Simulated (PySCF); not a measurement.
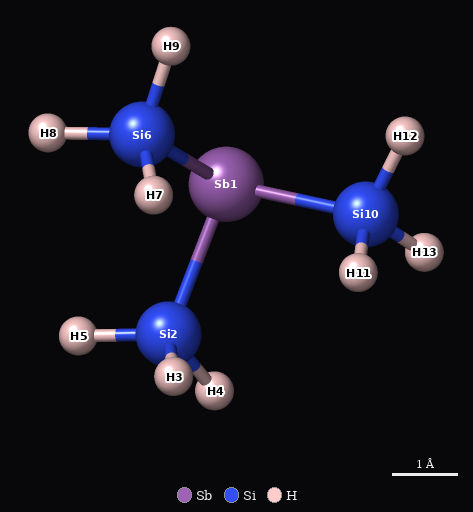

Si3SbH9, before the relaxation. A ball-and-stick model, seen at a tilt.

The start comes from GFN2-xTB. Its atoms were then displaced at random by about 0.03 Å.

Computed with PySCF, PBE0-D3(BJ)/def2-SVP geometry optimisation, gas phase.

```xyz
13

Sb    0.0609   -0.0670    1.3921
Si    2.1417   -0.0159    0.0475
H     1.9152    0.0217   -1.4226
H     3.0187   -1.1969    0.3720
H     2.9496    1.1395    0.3963
Si   -1.0908    1.9009    0.0568
H    -1.0259    1.6969   -1.3857
H    -0.3447    3.1531    0.3535
H    -2.4781    2.0374    0.5328
Si   -1.0895   -1.8887    0.1189
H    -0.9561   -1.7996   -1.3364
H    -2.4919   -1.9179    0.4071
H    -0.5786   -3.1156    0.4900
```

**Predict the outcome.**

The atom that moves furthest after the best rigid fit is H11 (0.24 Å). Largest moves by element: H 0.24 Å, Sb 0.18 Å, Si 0.10 Å. Near-neighbour distances that change, for instance: Si10–H13 1.380 → 1.495 Å, Sb1–Si2 2.478 → 2.578 Å, Sb1–Si10 2.503 → 2.578 Å, Sb1–Si6 2.642 → 2.578 Å. Among the angles between lasting bonds that change: Si2–Sb1–Si10 97.2° → 90.6°, Si6–Sb1–Si10 94.9° → 90.3°, H4–Si2–H5 104.4° → 108.8°. The energy falls by 36.4 kJ/mol in 6 geometry steps. The run took 62 s on 1 thread of Arm Neoverse V1 (shared host).

The structure at the end:

```xyz
13

Sb    0.0338   -0.0058    1.5614
Si    2.1144   -0.0146    0.0388
H     1.7418   -0.0091   -1.4097
H     2.9302   -1.2336    0.3273
H     2.9381    1.1976    0.3341
Si   -1.0330    1.8287    0.0973
H    -0.9341    1.5041   -1.3597
H    -0.3339    3.1248    0.3546
H    -2.4744    1.9748    0.4658
Si   -1.0694   -1.8285    0.1091
H    -0.8362   -1.5912   -1.3493
H    -2.5413   -1.8376    0.3712
H    -0.5053   -3.1616    0.4814
```

After the run, drawn alike:

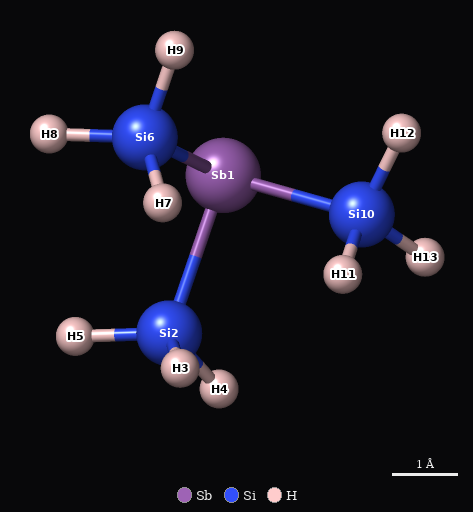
